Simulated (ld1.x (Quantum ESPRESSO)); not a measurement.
# Pseudopotential generation for iridium: PAW, LDA (PW92)

Do these settings give a usable potential? It is generated, then checked for transferability, scattering, ghosts and hardness.

The numbers are computed with ld1.x (Quantum ESPRESSO) 7.5 (LDA (PW92), scalar-relativistic, spin-unpolarised reference atom).

## Step 1: Settings

The settings as typed:

| Quantity | Value |
| --- | --- |
| element | iridium (Ir, Z = 77) |
| type | PAW |
| frozen core | [Kr] 4d10 |
| valence charge | 31 |
| reference configuration | 4f14 5s2 5p6 5d7 6s2 6p0 |
| partial waves | 5s (bound): rcut 1.25, rcutus 1.35 bohr; 6s (bound): rcut 1.25, rcutus 1.35 bohr; 5p (bound): rcut 1.65, rcutus 2.00 bohr; 6p (bound, empty): rcut 1.65, rcutus 2.00 bohr; 5d (bound): rcut 1.65, rcutus 1.85 bohr; 5d channel at 2.3 Ry: rcut 1.65, rcutus 1.85 bohr; 4f (bound): rcut 0.90, rcutus 1.05 bohr; 4f channel at -3.95 Ry: rcut 0.90, rcutus 1.05 bohr |
| local potential | all-electron potential smoothed inside 1.10 bohr (lloc = -1) |
| core correction | not asked for |
| augmentation charge | PSQ, radius 0.90 bohr |

The nodes and maxima of the atom's own shells, from an earlier all-electron run, set the scale for the radii.

All-electron outer shells of the reference configuration (LDA (PW92), scalar-relativistic, ld1.x):

| shell | level (eV) | outermost node (bohr) | outermost maximum (bohr) |
| --- | --- | --- | --- |
| 4p | -496.14 | 0.23 | 0.42 |
| 4d | -290.87 | 0.21 | 0.42 |
| 5s | -98.30 | 0.50 | 0.89 |
| 4f | -62.54 | – | 0.39 |
| 5p | -54.92 | 0.54 | 1.01 |
| 5d | -7.36 | 0.59 | 1.31 |
| 6s | -6.58 | 1.17 | 2.38 |
| 6p | -1.35 | 1.39 | 3.43 |

## Step 2: Generating the potential

Ir.in

```
 &input
   title='Ir', zed=77., rel=1, dft='PW', iswitch=3,
   config='[Xe] 4f14 5d7 6s2 6p0',
   nld=4, rlderiv=2.20, eminld=-9.0, emaxld=5.0, deld=0.04
 /
 &inputp
   pseudotype=3, lpaw=.true., tm=.true., lloc=-1, rcloc=1.10,
   nlcc=.false.,
   which_augfun='PSQ', rmatch_augfun=0.90,
   file_pseudopw='Ir.UPF', file_wfcaegen='ae.wfc', file_wfcncgen='nc.wfc', file_beta='beta', file_chi='chi', file_wfcusgen='us.wfc'
 /
8
5S  1  0   2.00   0.00  1.25  1.35  0.0
6S  2  0   2.00   0.00  1.25  1.35  0.0
5P  2  1   6.00   0.00  1.65  2.00  0.0
6P  3  1   0.00   0.00  1.65  2.00  0.0
5D  3  2   7.00   0.00  1.65  1.85  0.0
5D  3  2   0.00   2.30  1.65  1.85  0.0
4F  4  3  14.00   0.00  0.90  1.05  0.0
4F  4  3   0.00  -3.95  0.90  1.05  0.0
 &test
   configts(1)='4f14 5s2 5p6 5d7 6s2 6p0'
 /
```

Started as:

```bash
$ ld1.x < Ir.in > Ir.out
```

What the program wrote to Ir.out (without the banner and most projector matrices):

```text
     Program LD1 v.7.5
     --------------------------- All-electron run ----------------------------

     Ir
     scalar relativistic calculation

     atomic number is 77.00
     dft =PW   lsd =0 sic =0 latt =0  beta=0.20 tr2=1.0E-14
     Exchange-correlation= PW
                           (   1   4   0   0   0   0   0)
     mesh =1277 r(mesh) = 100.10249 a.u. xmin = -7.00 dx = 0.01250
     1 Ry =  13.60569312 eV, c = 137.03599908

     n l     nl                  e(Ry)          e(Ha)          e(eV)
     1 0     1S 1( 2.00)     -5591.5124     -2795.7562    -76076.4021
     2 0     2S 1( 2.00)      -978.2355      -489.1177    -13309.5718
     2 1     2P 1( 6.00)      -850.1016      -425.0508    -11566.2216
     3 0     3S 1( 2.00)      -228.7718      -114.3859     -3112.5995
     3 1     3P 1( 6.00)      -191.3141       -95.6570     -2602.9609
     4 0     4S 1( 2.00)       -48.7543       -24.3771      -663.3359
     4 1     4P 1( 6.00)       -36.4659       -18.2330      -496.1443
     3 2     3D 1(10.00)      -150.0329       -75.0164     -2041.3010
     5 0     5S 1( 2.00)        -7.2248        -3.6124       -98.2977
     5 1     5P 1( 6.00)        -4.0369        -2.0184       -54.9245
     4 2     4D 1(10.00)       -21.3783       -10.6892      -290.8667
     4 3     4F 1(14.00)        -4.5965        -2.2983       -62.5389
     5 2     5D 1( 7.00)        -0.5406        -0.2703        -7.3556
     6 0     6S 1( 2.00)        -0.4839        -0.2420        -6.5842
     6 1     6P 1( 0.00)        -0.0989        -0.0495        -1.3462

     final scf error:  6.0E-15 reached in  28 iterations

     Etot =  -35634.989436 Ry,  -17817.494718 Ha, -484838.730706 eV

     Ekin =   39618.091542 Ry,   19809.045771 Ha,  539031.595643 eV
     Encl =  -88452.404794 Ry,  -44226.202397 Ha,-1203456.275621 eV
     Eh   =   13871.341209 Ry,    6935.670605 Ha,  188729.211698 eV
     Exc  =    -672.017393 Ry,    -336.008697 Ha,   -9143.262425 eV

     normalization and overlap integrals

     s(1S/1S) =  1.000000  <r> =   0.0174  <r2> =    0.0004  r(max) =   0.0108
     s(2S/2S) =  1.000000  <r> =   0.0736  <r2> =    0.0064  r(max) =   0.0620
     s(2P/2P) =  1.000000  <r> =   0.0663  <r2> =    0.0054  r(max) =   0.0514
     s(3S/3S) =  1.000000  <r> =   0.1906  <r2> =    0.0415  r(max) =   0.1749
     s(3P/3P) =  1.000000  <r> =   0.1914  <r2> =    0.0425  r(max) =   0.1749
     s(4S/4S) =  1.000000  <r> =   0.4236  <r2> =    0.2025  r(max) =   0.3990
     s(4P/4P) =  1.000000  <r> =   0.4508  <r2> =    0.2311  r(max) =   0.4195
     s(3D/3D) =  1.000000  <r> =   0.1733  <r2> =    0.0352  r(max) =   0.1414
     s(5S/5S) =  1.000000  <r> =   0.9766  <r2> =    1.0710  r(max) =   0.8880
     s(5P/5P) =  1.000000  <r> =   1.1329  <r2> =    1.4540  r(max) =   1.0062
     s(4D/4D) =  1.000000  <r> =   0.4787  <r2> =    0.2651  r(max) =   0.4247
     s(4F/4F) =  1.000000  <r> =   0.5352  <r2> =    0.3510  r(max) =   0.3940
     s(5D/5D) =  1.000000  <r> =   1.7208  <r2> =    3.5710  r(max) =   1.3083
     s(6S/6S) =  1.000000  <r> =   2.8821  <r2> =    9.5138  r(max) =   2.3838
     s(6P/6P) =  1.000000  <r> =   4.4705  <r2> =   23.6944  r(max) =   3.4253

     ------------------------ End of All-electron run ------------------------

     --------------------- Generating PAW atomic setup --------------------

      Generating local potential from pseudized AE potential:
      Matching radius rcloc =   1.1000

      Local pseudo, rcloc= 1.112 Estimated cut-off energy=    20.28 Ry

      Computing core charge for PAW:

       r > 0.28 : true rho core
       r < 0.28 : rho core = a sin(br)/r    a= 198.49  b=   7.60

      Integrated core pseudo-charge :  24.54
      Wfc-us  5S rcutus= 1.358  Estimated cut-off energy=    28.90 Ry
      Wfc-us  6S rcutus= 1.358  Estimated cut-off energy=    54.60 Ry
      Wfc-us  5P rcutus= 1.976  Estimated cut-off energy=    22.39 Ry
      Wfc-us  6P rcutus= 1.976  Estimated cut-off energy=    41.73 Ry
      Wfc-us  5D rcutus= 1.833  Estimated cut-off energy=    34.28 Ry
      Wfc-us  5D rcutus= 1.833  Estimated cut-off energy=    55.36 Ry
      Wfc-us  4F rcutus= 1.058  Estimated cut-off energy=   145.83 Ry
      Wfc-us  4F rcutus= 1.058  Estimated cut-off energy=   166.83 Ry

     Required augmentation: PSQ   radius:    0.900000

     Q pseudized with Bessel functions
     Expected ecutrho=     710.7566 due to l1=  3   l2=  3

     Estimated PAW energy =-1556.424281 Ryd

     The PAW screened D coefficients
    32.16141    10.40432     0.00000     0.00000     0.00000     0.00000
     0.00000     0.00000
    10.40432     3.43255     0.00000     0.00000     0.00000     0.00000
     0.00000     0.00000
     0.00000     0.00000     1.20550     3.04801     0.00000     0.00000
     0.00000     0.00000
     0.00000     0.00000     3.04801     2.18351     0.00000     0.00000
     0.00000     0.00000
     0.00000     0.00000     0.00000     0.00000     0.71722     0.99870
     0.00000     0.00000
     0.00000     0.00000     0.00000     0.00000     0.99870     1.04824
     0.00000     0.00000
     0.00000     0.00000     0.00000     0.00000     0.00000     0.00000
    -6.96415    -3.52082
     0.00000     0.00000     0.00000     0.00000     0.00000     0.00000
    -3.52082    -1.78354

     The PAW descreened D coefficients (US)
     1.90535     0.24908     0.00000     0.00000     0.00000     0.00000
     0.00000     0.00000
     0.24908    -0.04847     0.00000     0.00000     0.00000     0.00000
     0.00000     0.00000
     0.00000     0.00000     4.57157    -0.23254     0.00000     0.00000
     0.00000     0.00000
     0.00000     0.00000    -0.23254    -1.45854     0.00000     0.00000
     0.00000     0.00000
     0.00000     0.00000     0.00000     0.00000     2.55413     1.79917
     0.00000     0.00000
     0.00000     0.00000     0.00000     0.00000     1.79917     0.74005
     0.00000     0.00000
     0.00000     0.00000     0.00000     0.00000     0.00000     0.00000
    23.45783    12.75257
     0.00000     0.00000     0.00000     0.00000     0.00000     0.00000
    12.75257     6.89314

     ------------------- End of pseudopotential generation -------------------

     [... the all-electron block is printed once more ...]


     Computing logarithmic derivative in   2.19782
     Computing logarithmic derivative in   2.19782
     Computing the partial wave expansion
     R is outside the sphere for l=    0 j= 0.00
     R is outside the sphere for l=    0 j= 0.00
     R is outside the sphere for l=    1 j= 0.00
     R is outside the sphere for l=    1 j= 0.00
     R is outside the sphere for l=    2 j= 0.00
     R is outside the sphere for l=    2 j= 0.00
     R is outside the sphere for l=    3 j= 0.00
     R is outside the sphere for l=    3 j= 0.00

     ---------------------- Testing the pseudopotential ----------------------

     Ir
     scalar relativistic calculation

     atomic number is 77.00   valence charge is 31.00
     dft = SLA  PW   NOGX NOGC   lsd =0 sic =0 latt =0  beta=0.20 tr2=1.0E-14
     mesh =1277 r(mesh) = 100.10249 xmin = -7.00 dx = 0.01250

     n l     nl             e AE (Ry)        e PS (Ry)    De AE-PS (Ry)
     4 3     4F   1(14.00)       -4.59652       -4.59622       -0.00031
     1 0     5S   1( 2.00)       -7.22475       -7.22473       -0.00002
     2 1     5P   1( 6.00)       -4.03688       -4.03687       -0.00001
     3 2     5D   1( 7.00)       -0.54062       -0.54057       -0.00005
     2 0     6S   1( 2.00)       -0.48393       -0.48391       -0.00002
     3 1     6P   1( 0.00)       -0.09895       -0.09894       -0.00001

     eps = 2.4E-15  iter = 11

     Etot =  -35634.989436 Ry,  -17817.494718 Ha, -484838.730706 eV
     Etotps = -1556.424379 Ry,    -778.212190 Ha,  -21176.232475 eV

     Ekin =    1620.647397 Ry,     810.323699 Ha,   22050.031148 eV
     Encl =   -3401.394535 Ry,   -1700.697267 Ha,  -46278.330228 eV
     Ehrt =     896.340716 Ry,     448.170358 Ha,   12195.336709 eV
     Ecxc =    -672.017958 Ry,    -336.008979 Ha,   -9143.270105 eV

     ---------------------- End of pseudopotential test ----------------------
```

Wall time 2.4 s (1 thread of Neoverse-V1, shared host). This counts the later configuration tests of the new file too.

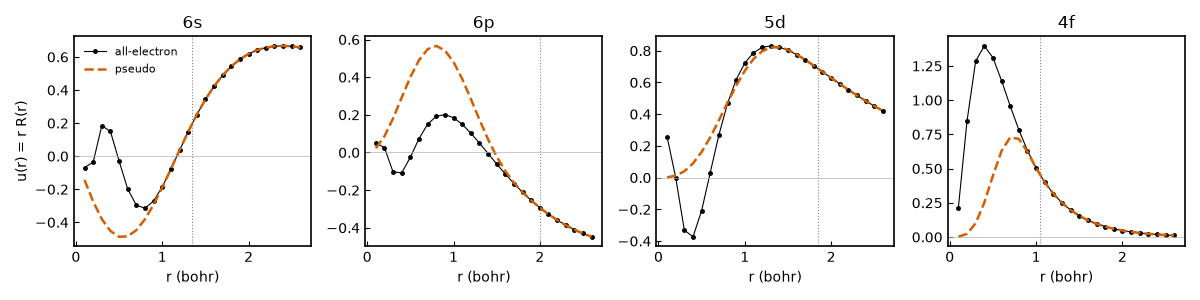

Bound waves of the atom and their pseudo partners (6s, 6p, 5d, 4f), with the matching radii dotted. The curves join 26 sampled radii, too few to resolve the innermost nodes.

## Step 3: Configuration tests

Ir.test.in

```
 &input
   title='Ir', zed=77., rel=1, dft='PW', iswitch=2,
   config='[Xe] 4f14 5d7 6s2 6p0'
 /
 &test
   file_pseudo='Ir.UPF', nconf=10,
   configts(1)='4f14 5s2 5p6 5d7 6s2 6p0',
   configts(2)='4f14 5s2 5p6 5d7 6s1 6p0',
   configts(3)='4f14 5s2 5p6 5d7 6s0 6p0',
   configts(4)='4f14 5s2 5p6 5d6 6s0 6p0',
   configts(5)='4f13 5s2 5p6 5d8 6s1 6p0',
   configts(6)='4f14 5s2 5p6 5d5 6s0 6p0',
   configts(7)='4f14 5s2 5p6 5d7 6s1 6p1',
   configts(8)='4f14 5s1 5p6 5d7 6s2 6p0',
   configts(9)='4f14 5s2 5p6 5d7 6s2 6p0', lsdts(9)=1,
   configts(10)='4f14 5s2 5p6 5d7 6s1 6p0', lsdts(10)=1
 /
```

Started as:

```bash
$ ld1.x < Ir.test.in > Ir.test.out
```

Ir.test.out, the pseudopotential blocks, each with the warnings that came before it:

```text
     ---------------------- Testing the pseudopotential ----------------------

     Ir
     scalar relativistic calculation

     atomic number is 77.00   valence charge is 31.00
     dft =SLA  PW   NOGX NOGC   lsd =0 sic =0 latt =0  beta=0.20 tr2=1.0E-14
     mesh =1277 r(mesh) = 100.10249 xmin = -7.00 dx = 0.01250

     n l     nl             e AE (Ry)        e PS (Ry)    De AE-PS (Ry)
     4 3     4F   1(14.00)       -4.59652       -4.59622       -0.00031
     1 0     5S   1( 2.00)       -7.22475       -7.22473       -0.00002
     2 1     5P   1( 6.00)       -4.03688       -4.03687       -0.00001
     3 2     5D   1( 7.00)       -0.54062       -0.54057       -0.00005
     2 0     6S   1( 2.00)       -0.48393       -0.48391       -0.00002
     3 1     6P   1( 0.00)       -0.09895       -0.09894       -0.00001

     eps = 4.3E-15  iter = 11

     Etot =  -35634.989436 Ry,  -17817.494718 Ha, -484838.730706 eV
     Etotps = -1556.424379 Ry,    -778.212190 Ha,  -21176.232475 eV

     Ekin =    1620.647397 Ry,     810.323698 Ha,   22050.031140 eV
     Encl =   -3401.394534 Ry,   -1700.697267 Ha,  -46278.330217 eV
     Ehrt =     896.340715 Ry,     448.170358 Ha,   12195.336707 eV
     Ecxc =    -672.017958 Ry,    -336.008979 Ha,   -9143.270105 eV

     ---------------------- End of pseudopotential test ----------------------

     Warning: n=4, l=3 expected 0 nodes, found 1
     ---------------------- Testing the pseudopotential ----------------------

     Ir
     [...]
     n l     nl             e AE (Ry)        e PS (Ry)    De AE-PS (Ry)
     4 3     4F   1(14.00)       -5.21159       -5.22097        0.00938  !
     1 0     5S   1( 2.00)       -7.84077       -7.84433        0.00356
     2 1     5P   1( 6.00)       -4.65431       -4.65671        0.00241
     3 2     5D   1( 7.00)       -1.14547       -1.14622        0.00075
     2 0     6S   1( 1.00)       -1.02228       -1.02216       -0.00011
     3 1     6P   1( 0.00)       -0.54520       -0.54534        0.00014

     eps = 4.9E-15  iter = 15

     Etot =  -35634.241410 Ry,  -17817.120705 Ha, -484828.553300 eV
     Etotps = -1555.676179 Ry,    -777.838090 Ha,  -21166.052693 eV
     dEtot_ae =       0.748026 Ry
     dEtot_ps =       0.748200 Ry,   Delta E=      -0.000175 Ry

     [...]
     ---------------------- End of pseudopotential test ----------------------

     ---------------------- Testing the pseudopotential ----------------------

     Ir
     [...]
     n l     nl             e AE (Ry)        e PS (Ry)    De AE-PS (Ry)
     4 3     4F   1(14.00)       -5.90378       -5.91775        0.01397  !
     1 0     5S   1( 2.00)       -8.53225       -8.53749        0.00524  !
     2 1     5P   1( 6.00)       -5.34585       -5.34947        0.00362
     3 2     5D   1( 7.00)       -1.81610       -1.81751        0.00141
     2 0     6S   1( 0.00)       -1.60737       -1.60736       -0.00001
     3 1     6P   1( 0.00)       -1.04789       -1.04927        0.00138

     eps = 3.2E-16  iter = 16

     Etot =  -35632.930001 Ry,  -17816.465000 Ha, -484810.710660 eV
     Etotps = -1554.364408 Ry,    -777.182204 Ha,  -21148.205141 eV
     dEtot_ae =       2.059435 Ry
     dEtot_ps =       2.059971 Ry,   Delta E=      -0.000536 Ry

     [...]
     ---------------------- End of pseudopotential test ----------------------

     BEWARE! Errors in PS-KS equations
     Warning: n=1, l=0 expected 0 nodes, found 2
     Warning: n=2, l=0 expected 1 nodes, found 4
     Warning: n=2, l=1 expected 0 nodes, found 1
     ---------------------- Testing the pseudopotential ----------------------

     Ir
     [...]
     n l     nl             e AE (Ry)        e PS (Ry)    De AE-PS (Ry)
     4 3     4F   1(14.00)       -6.94102       -7.05813        0.11711  !
     1 0     5S   1( 2.00)       -9.55217       -2.95022       -6.60194  !
     2 1     5P   1( 6.00)       -6.34671       -2.24115       -4.10557  !
     3 2     5D   1( 6.00)       -2.73352       -2.99909        0.26557  !
     2 0     6S   1( 0.00)       -2.33800       -2.33800        0.00000
     3 1     6P   1( 0.00)       -1.67657       -1.67657        0.00000

     eps = 1.7E-16  iter = 20

     Etot =  -35630.662972 Ry,  -17815.331486 Ha, -484779.866172 eV
     Etotps =  -700.278980 Ry,    -350.139490 Ha,   -9527.780904 eV
     dEtot_ae =       4.326463 Ry
     dEtot_ps =     856.145399 Ry,   Delta E=    -851.818936 Ry

     [...]
     ---------------------- End of pseudopotential test ----------------------
```

7 tests gave no usable energy difference (4f14 5s2 5p6 5d6 6s0 6p0; 4f13 5s2 5p6 5d8 6s1 6p0; 4f14 5s2 5p6 5d5 6s0 6p0; 4f14 5s2 5p6 5d7 6s1 6p1; others); the test run stopped with "negative rho".

The tests as a table, with energies relative to 4f14 5s2 5p6 5d7 6s2 6p0. A star marks tests that logged a warning.

| valence configuration | charge | ΔE all-electron (eV) | error AE − PS (meV) |
| --- | --- | --- | --- |
| 4f14 5s2 5p6 5d7 6s1 6p0 * | +1 | 10.177 | -2.4 |
| 4f14 5s2 5p6 5d7 6s0 6p0 | +2 | 28.020 | -7.3 |

## Step 4: Logarithmic derivatives

Taken from the files of the generation run. The phase is arctan(r·u′/u) with u = r·R, unwrapped, with energies in Ry. A pole is an energy at which the radial function vanishes at the test radius. The pseudo phase is shifted by a multiple of π to meet the all-electron one at the reference energy. Levels narrower than the energy grid can be missing from the poles. Left out: p, where the overlap operator is not positive , so their phases aren't trusted. The last column is the largest difference on the grid between −1 and +1 Ry.

| channel | radius (bohr) | reference (Ry) | poles AE | poles PS | window around the reference with phases within 0.05 rad (Ry) | largest difference near zero (rad) |
| --- | --- | --- | --- | --- | --- | --- |
| s | 2.20 | -0.48 | -7.16, 4.05 | -7.16, 1.22, 4.12 | below 1.1 | 0.010 |
| d | 2.20 | -0.54 | 0.42 | 0.42 | the whole range | 0.000 |
| f | 2.20 | -4.60 | -4.56 | -4.56 | not even at the reference energy | 0.000 |

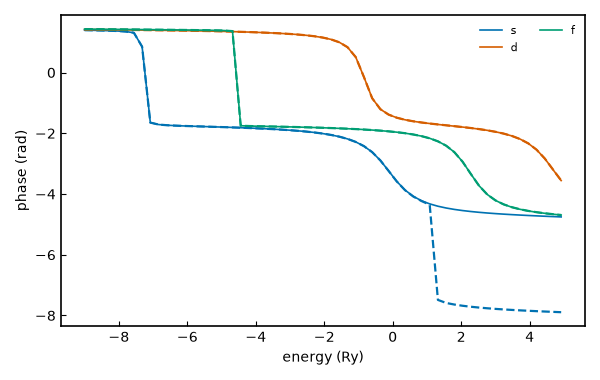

Phases by channel: all-electron solid, pseudo dashed.

## Step 5: Plane-wave convergence, by spherical Bessel functions

A separate test, outside the generator: the pseudo-atom's Hamiltonian at the reference potential is diagonalised in spherical Bessel functions j_l(qr) that vanish at 20 bohr, with q² up to the cutoff.

No cutoffs are read. The overlap operator is not positive in p (lowest eigenvalue -0.313), so the test is not defined there. The ghost test is not conclusive.

## Step 6: Results

| quantity | value |
| --- | --- |
| cutoffs | not determined |
| bound ghosts | not determined |
| largest test error (AE − PS) | -7.3 meV, for 4f14 5s2 5p6 5d7 6s0 6p0 (7 tests unsolved) |
| largest phase difference near zero energy, channels read | 0.010 rad |
| lowest eigenvalue of the overlap (Bessel basis) | -0.313 (p) |
| density cutoff estimated by the generator | 711 Ry |

**Reading.** The overlap operator is not positive definite in p, so a plane-wave run would break down once the basis is large enough. The worst unpolarised test, 4f14 5s2 5p6 5d7 6s0 6p0, is off by 7.3 meV on 28.0 eV; by total energies transferability rates as good where solved. The test run broke off, so later configurations gave nothing; the verdict rests on few tests. No cutoffs are read. Ghosts could not be judged. Near zero energy the phases of the channels with partial waves that could be evaluated agree within 0.010 rad. The pseudo curves have a pole with no partner nearby in the atom's: s at 1.22 Ry. At positive energy that is a spurious or a displaced resonance. These are tests on the free atom; a crystal test is still owed.
